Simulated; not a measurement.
System: a free Ra atom, configuration [Xe] 4f14 5d10 6s2 6p5 6d1 7s2 (high spin). Method: scalar-relativistic Kohn-Sham, OLYP, spin-polarised, spherical densities, finite nucleus; computed with the in-house radial solver.

```
Z 88
configuration [Hg] 6p5 7s2 6d1 7p0 7d0
relativity scalar-relativistic
functional optx,lyp
spin polarised
nucleus finite rms 5.7211 fm
c 137.035999084
```

The run was one of a batch (task.json lists them), launched with:
```bash
python run_ks.py task.json out
```

Wanted: the screened charge −r V(r) of the Kohn-Sham potential of spin up.

Close to the nucleus it reaches 87.7, near the nuclear charge 88; inside the finite nucleus, left of the plot, it would fall to zero. It falls through 44, midway between the nuclear and the ionic charge, at r = 0.15 bohr, and stands at 0.02 at the end of the plot (r = 24 bohr); the net charge is 0. The exact potential would level off one unit above the net charge.

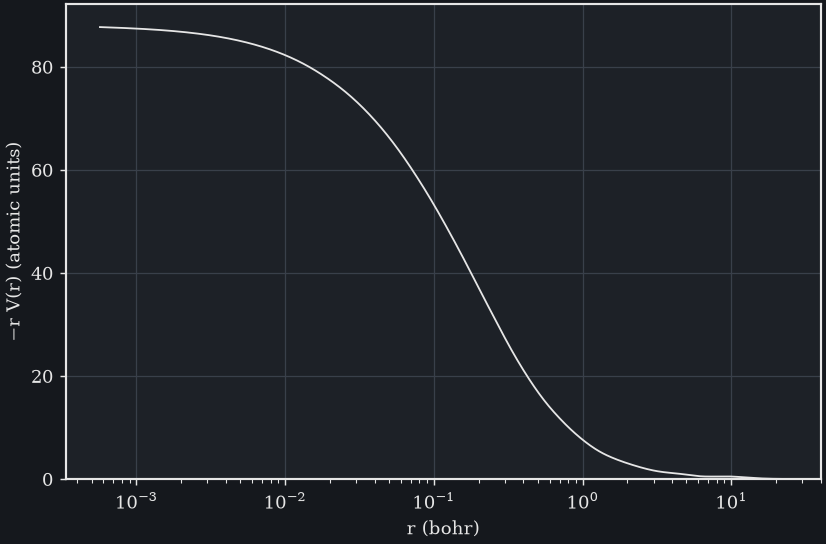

Cost: the run behind this took 0.47 s of wall time on one thread (processor not recorded).
